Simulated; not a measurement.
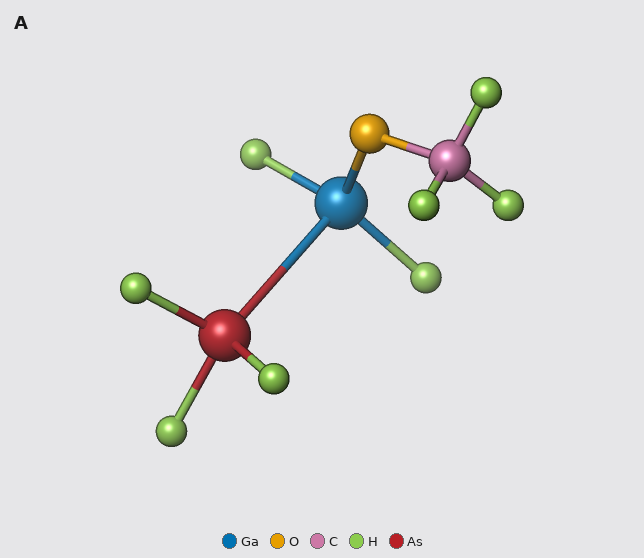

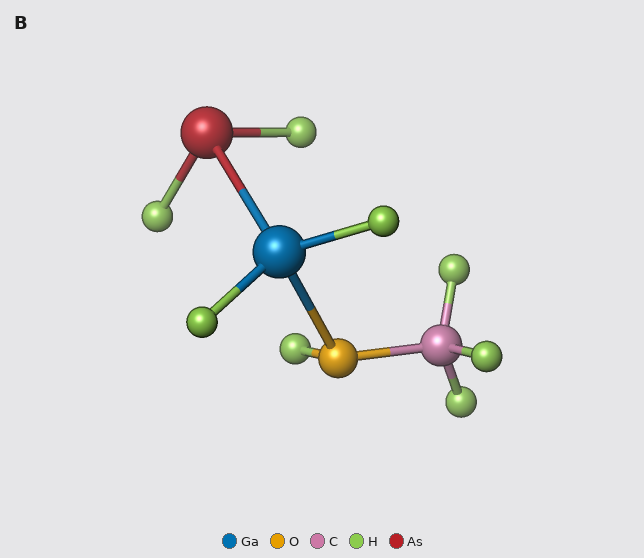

2 stationary structures of one formula. Geometries: PBE0-D4/def2-TZVP. Electronic energies: CCSD(T)/CBS (MP2 limit from def2-TZVPP and def2-QZVPP plus CCSD(T) − MP2), without zero-point energy. Each is one conformer, not always the lowest.

### Rank them by energy, lowest first.

B is lowest (a minimum); A lies 0.373 eV above it (a minimum).
